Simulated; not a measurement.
**Geometry relaxation of MgH4ClOF (part 1 of 2)**

System: MgH4ClOF.
Method: RKS B3LYP/def2-SVPD.

The input holds or restrains some coordinates. It belongs to a series of runs on one base structure; here: pulled along the bonds that form and break, towards end B. Figures and captions count atoms from 1; the log counts them from 0 in places.

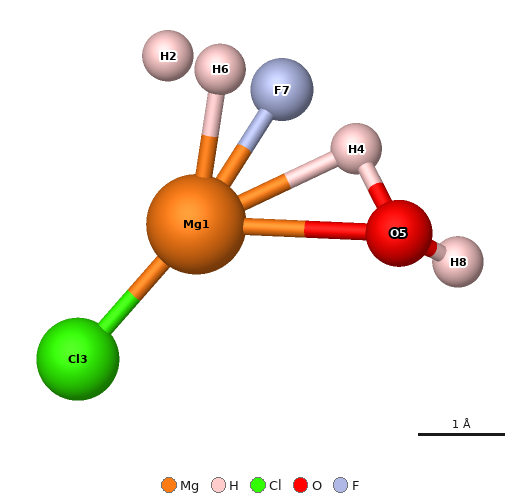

Fig. 1: The structure as given in the input (ball-and-stick view, seen at a tilt; atoms are numbered from 1 in the order of the input). Sticks mark near contacts.

**Input file**
```yaml
crystal:
  periodic: [false, false, false]
  atoms:
    - { symbol: Mg, position_ang: [-0.4797, -0.6384, -0.6083] }
    - { symbol: H, position_ang: [1.1847, 0.4427, -1.7044] }
    - { symbol: Cl, position_ang: [-1.9442, -1.939, -1.419] }
    - { symbol: H, position_ang: [0.4124, 0.4356, 0.9244] }
    - { symbol: O, position_ang: [-0.6937, 1.0077, 1.1494] }
    - { symbol: H, position_ang: [1.2051, 0.1352, -0.7767] }
    - { symbol: F, position_ang: [1.1993, -0.2925, 0.3622] }
    - { symbol: H, position_ang: [-0.8839, 0.8487, 2.0724] }
basis:
  gaussian: { orbitals: def2-SVPD }
hamiltonian:
  xc: b3lyp
relax:
  f_tol: 0.15
  max_steps: 25
  restrain:
    - { distance: [0, 4], at: 2.07, k: 30.0 }
    - { distance: [3, 6], at: 0.88, k: 30.0 }
    - { distance: [5, 1], at: 0.62, k: 30.0 }
    - { distance: [0, 1], at: 3.02, k: 30.0 }
    - { distance: [3, 4], at: 2.27, k: 30.0 }
    - { distance: [5, 6], at: 2.18, k: 30.0 }
output:
  orbitals: {}
```

Machine: 4 threads of Arm Neoverse N1, 16 GiB of memory available, shared host.

Launch command:
```bash
dft run input.yaml --threads 4 --pin off --max-ram 5120MiB --backend cpu --events-out ev --progress --plain --runs-dir out
```

**Log**
```
The last accepted step is kept in [file] (removed where the run ends without a failure and the disk answers)
Engine: dft, aarch64-unknown-linux-gnu
Functional definition: B3LYP
  parameter a0 = 0.2
  parameter ax = 0.72
  parameter ac = 0.81
  exchange = (1 - a0 - ax)*slater_x + ax*b88_x + a0*exact_x
  correlation = (1 - ac)*vwn_rpa_c + ac*lyp_c
1110 factors; their error is unknown
mean field evaluation 1: about -22783.2924 eV, gradient 6.1e1 eV
mean field evaluation 2: about -22763.1427 eV, gradient 1.2e2 eV
mean field evaluation 4: about -22789.9516 eV, gradient 7.8e0 eV
mean field evaluation 8: about -22790.1617 eV, gradient 1.9e-1 eV
mean field -22790.16175109 eV, -837.5229966260 hartree, gradient 6.9e-5 eV, S^2 0.000000; 0 other end points of the search recorded, 0 dependent functions left out
the calculation of the forces begins
reference -22790.16204052 eV, -837.5230072626 hartree; 25, 25 occupied and 101, 101 virtual orbitals, 1110 factors
relax step   1: F+E_penalty+E_count = -22790.16175109 eV  Δ(F+E_penalty+E_count) = +0.000e0 eV  max|allowed force component| = 4.240e0 eV/Å  E_restraint = 42.92803681 eV  max|allowed force component, restraints' pulls added| = 4.148e1 eV/Å  Δτ_max = 0.0000 Å  (29 SCF iters, accepted)
  distance Mg 0 - O 4 = 2.4176 Å
  distance H 3 - F 6 = 1.2105 Å
  distance H 5 - H 1 = 0.9775 Å
  distance Mg 0 - H 1 = 2.2673 Å
  distance H 3 - O 4 = 1.2655 Å
  distance H 5 - F 6 = 1.2166 Å
these checks for a lower state are left out or cut short: starts, cluster_reference, orbital_swaps, neighbouring_geometries, increment
1110 factors; their error is unknown
mean field evaluation 16: about -22788.6609 eV, gradient 4.6e1 eV
mean field -22790.64633819 eV, -837.5408048734 hartree, gradient 7.6e-6 eV, S^2 0.000000; 0 other end points of the search recorded, 0 dependent functions left out
[... from here on the field's lines of each further geometry are left out, up to the last ...]
relax step   2: F+E_penalty+E_count = -22790.64633819 eV  Δ(F+E_penalty+E_count) = -4.846e-1 eV  max|allowed force component| = 2.515e0 eV/Å  E_restraint = 20.53431798 eV  max|allowed force component, restraints' pulls added| = 2.613e1 eV/Å  Δτ_max = 0.1948 Å  (38 SCF iters, accepted)
relax step   3: F+E_penalty+E_count = -22790.54634526 eV  Δ(F+E_penalty+E_count) = +9.999e-2 eV  max|allowed force component| = 3.959e0 eV/Å  E_restraint = 5.54357257 eV  max|allowed force component, restraints' pulls added| = 9.838e0 eV/Å  Δτ_max = 0.1948 Å  (37 SCF iters, accepted)
relax step   4: F+E_penalty+E_count = -22790.82061229 eV  Δ(F+E_penalty+E_count) = -2.743e-1 eV  max|allowed force component| = 3.357e0 eV/Å  E_restraint = 0.39390699 eV  max|allowed force component, restraints' pulls added| = 2.858e0 eV/Å  Δτ_max = 0.1946 Å  (38 SCF iters, accepted)
relax step   5: F+E_penalty+E_count = -22791.10616822 eV  Δ(F+E_penalty+E_count) = -2.856e-1 eV  max|allowed force component| = 2.820e0 eV/Å  E_restraint = 0.22743209 eV  max|allowed force component, restraints' pulls added| = 2.676e0 eV/Å  Δτ_max = 0.1910 Å  (39 SCF iters, accepted)
relax step   6: F+E_penalty+E_count = -22791.18088891 eV  Δ(F+E_penalty+E_count) = -7.472e-2 eV  max|allowed force component| = 2.644e0 eV/Å  E_restraint = 0.20045746 eV  max|allowed force component, restraints' pulls added| = 1.708e0 eV/Å  Δτ_max = 0.0797 Å  (33 SCF iters, accepted)
relax step   7: F+E_penalty+E_count = -22791.24645850 eV  Δ(F+E_penalty+E_count) = -6.557e-2 eV  max|allowed force component| = 2.733e0 eV/Å  E_restraint = 0.16992446 eV  max|allowed force component, restraints' pulls added| = 6.953e-1 eV/Å  Δτ_max = 0.1101 Å  (33 SCF iters, accepted)
relax step   8: F+E_penalty+E_count = -22791.30802757 eV  Δ(F+E_penalty+E_count) = -6.157e-2 eV  max|allowed force component| = 2.321e0 eV/Å  E_restraint = 0.17226818 eV  max|allowed force component, restraints' pulls added| = 6.470e-1 eV/Å  Δτ_max = 0.1620 Å  (39 SCF iters, accepted)
relax step   9: F+E_penalty+E_count = -22791.36783155 eV  Δ(F+E_penalty+E_count) = -5.980e-2 eV  max|allowed force component| = 2.213e0 eV/Å  E_restraint = 0.18468683 eV  max|allowed force component, restraints' pulls added| = 5.165e-1 eV/Å  Δτ_max = 0.2000 Å  (39 SCF iters, accepted)
relax step  10: F+E_penalty+E_count = -22791.40121803 eV  Δ(F+E_penalty+E_count) = -3.339e-2 eV  max|allowed force component| = 2.111e0 eV/Å  E_restraint = 0.18499219 eV  max|allowed force component, restraints' pulls added| = 8.481e-2 eV/Å  Δτ_max = 0.2000 Å  (37 SCF iters, accepted)
relax step  11: F+E_penalty+E_count = -22791.26601908 eV  Δ(F+E_penalty+E_count) = +1.352e-1 eV  max|allowed force component| = 2.724e0 eV/Å  E_restraint = 0.20225382 eV  max|allowed force component, restraints' pulls added| = 2.792e0 eV/Å  Δτ_max = 0.1916 Å  (37 SCF iters, rejected (line search))
relax step  12: F+E_penalty+E_count = -22791.39161546 eV  Δ(F+E_penalty+E_count) = +9.603e-3 eV  max|allowed force component| = 2.058e0 eV/Å  E_restraint = 0.17792691 eV  max|allowed force component, restraints' pulls added| = 4.388e-1 eV/Å  Δτ_max = 0.0936 Å  (31 SCF iters, rejected (line search))
the calculation of the forces begins
reference -22791.40161927 eV, -837.5685609414 hartree; 25, 25 occupied and 101, 101 virtual orbitals, 1110 factors
relax step  13: F+E_penalty+E_count = -22791.40132124 eV  Δ(F+E_penalty+E_count) = -1.032e-4 eV  max|allowed force component| = 2.127e0 eV/Å  E_restraint = 0.18114692 eV  max|allowed force component, restraints' pulls added| = 8.641e-2 eV/Å  Δτ_max = 0.0447 Å  (32 SCF iters, accepted)
```

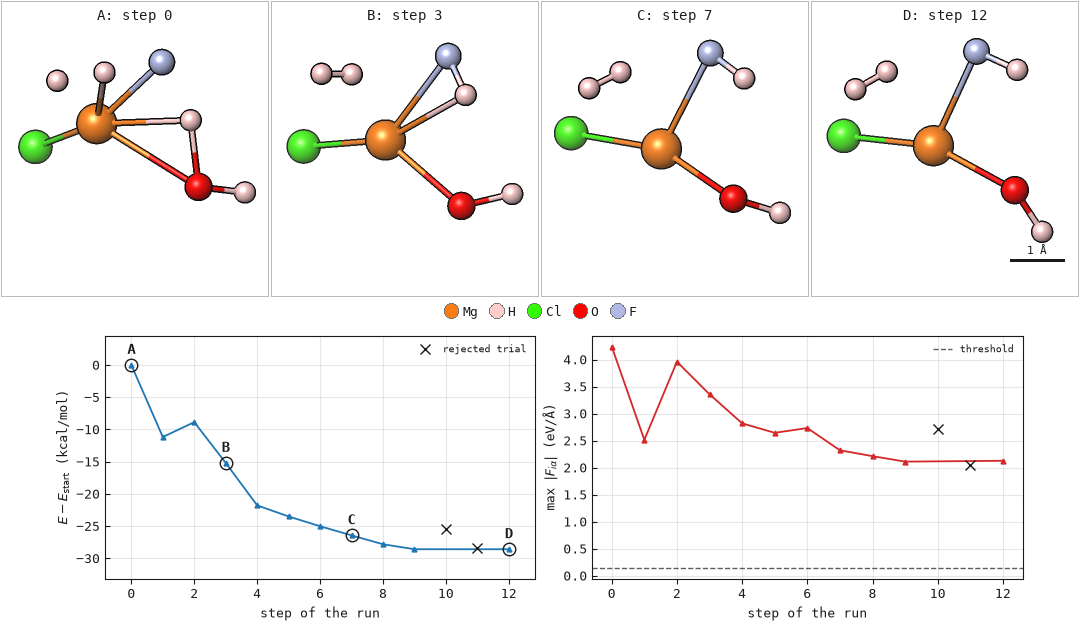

Fig. 2: Frames of the restrained relaxation (ball-and-stick view, seen at a tilt) above the curves, on which the letters mark them (the first geometry is step 0 here and step 1 in the log).

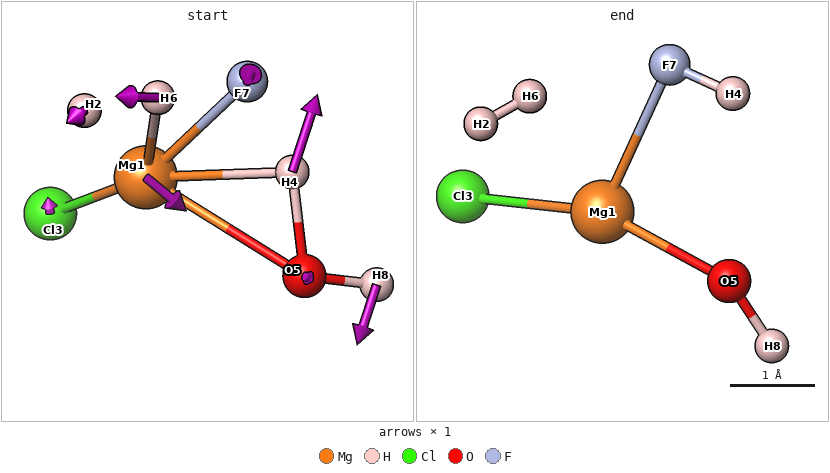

Fig. 3: Before (left) and after (right) the restrained relaxation, at one scale (ball-and-stick view, seen at a tilt). The pink arrows give the displacements, at true length. H4 moves most after the best rigid fit: 0.99 Å. Largest moves by element: H 0.99 Å, Mg 0.68 Å, F 0.45 Å, Cl 0.22 Å, O 0.17 Å. Among the contacts that change: H4–O5 1.265 → 2.257 Å, Mg1–H6 1.862 → 2.759 Å, Mg1–O5 2.418 → 2.011 Å, Mg1–H4 2.073 → 2.458 Å. New bonds form: H2–H6 (0.98 → 0.70 Å), H4–F7 (1.21 → 0.92 Å). Bonds break: Mg1–H6 (1.86 → 2.76 Å). Among the angles that change: Cl3–Mg1–F7 152.3° → 119.0°, Cl3–Mg1–O5 129.4° → 159.2°, O5–Mg1–F7 66.3° → 81.2°. Over 12 geometry steps the energy falls by 28.6 kcal/mol. Largest force component: 4.2 eV/Å at the start, 2.1 eV/Å at the end. The line search rejected the trial steps at points 10, 11 (counted from 0) and went back. (Atoms are counted from 1 in the order of the input.)

```
  distance Mg 0 - O 4 = 2.0108 Å
  distance H 3 - F 6 = 0.9213 Å
  distance H 5 - H 1 = 0.7016 Å
  distance Mg 0 - H 1 = 3.0176 Å
  distance H 3 - O 4 = 2.2571 Å
  distance H 5 - F 6 = 2.1870 Å
1110 factors; their error is unknown
mean field -22791.40132124 eV, -837.5685499889 hartree, gradient 1.2e-5 eV, S^2 0.000000; 1 other end points of the search recorded, 0 dependent functions left out
the calculation of the forces begins
reference -22791.40161927 eV, -837.5685609414 hartree; 25, 25 occupied and 101, 101 virtual orbitals, 1110 factors
Total energy: -22791.40161927 eV, -837.5685609414 hartree
Atom 0 at    -0.862044    -0.532655    -0.056274 Å, force     0.110658     1.371009     1.188419 eV/Å
Atom 1 at     1.125295     0.692313    -1.968275 Å, force    -0.917670     0.964726    -2.127384 eV/Å
Atom 2 at    -1.718880    -2.048441    -1.441500 Å, force     0.002936     0.007546    -0.005492 eV/Å
Atom 3 at     1.206474    -0.072992     1.189832 Å, force    -0.285508     1.022697     0.965658 eV/Å
Atom 4 at    -0.795063     0.966174     1.282569 Å, force     0.287417    -1.583958    -1.227759 eV/Å
Atom 5 at     1.369157     0.419136    -1.369872 Å, force     0.898671    -0.863014     1.942502 eV/Å
Atom 6 at     1.176016    -0.689135     0.505568 Å, force    -0.074159    -0.965269    -0.740318 eV/Å
Atom 7 at    -1.500954     1.265599     1.857951 Å, force    -0.022345     0.046263     0.004374 eV/Å
Dipole moment:     0.426419     0.275380     0.397834 e Å
```

**Trajectory as extended XYZ (Å, eV, eV/Å), 13 frames, from step=1 to step=13**
```
8
Properties=species:S:1:pos:R:3:forces:R:3 step=1 energy=-22790.16175
Mg   -0.4797   -0.6384   -0.6083   -0.0088   1.3843   0.7178
H     1.1847    0.4427   -1.7044   -0.6218  -0.7175   1.5137
Cl   -1.9442   -1.9390   -1.4190   -0.8828  -0.8807  -0.5270
H     0.4124    0.4356    0.9244   -2.7514   2.2394   1.6059
O    -0.6937    1.0077    1.1494    2.8512  -2.0827  -1.9133
H     1.2051    0.1352   -0.7767    1.0540   1.8360  -4.2401
F     1.1993   -0.2925    0.3622    0.6141  -1.6742   2.4422
H    -0.8839    0.8487    2.0724   -0.2545  -0.1045   0.4009
8
Properties=species:S:1:pos:R:3:forces:R:3 step=2 energy=-22790.64634
Mg   -0.5812   -0.6452   -0.4702    0.1367   1.8075   1.6906
H     1.2944    0.4955   -1.7205   -0.5281  -0.4473   0.7967
Cl   -1.9560   -1.9490   -1.4229   -0.7307  -0.8638  -0.6892
H     0.5399    0.3747    0.9057   -1.3244   1.2200   0.9411
O    -0.8083    1.0128    1.1193    2.0737  -1.9940  -1.2252
H     1.2118    0.2020   -0.9596    0.7764   1.1250  -2.5151
F     1.1901   -0.3427    0.4769   -0.1062  -0.8798   1.2678
H    -0.8908    0.8519    2.0713   -0.2974   0.0323  -0.2668
```

Time and hardware: the B3LYP/def2-SVPD relaxation behind this (8 atoms in its input) took 47 s on 4 threads of Arm Neoverse N1. The machine was shared, and the program was a development build.
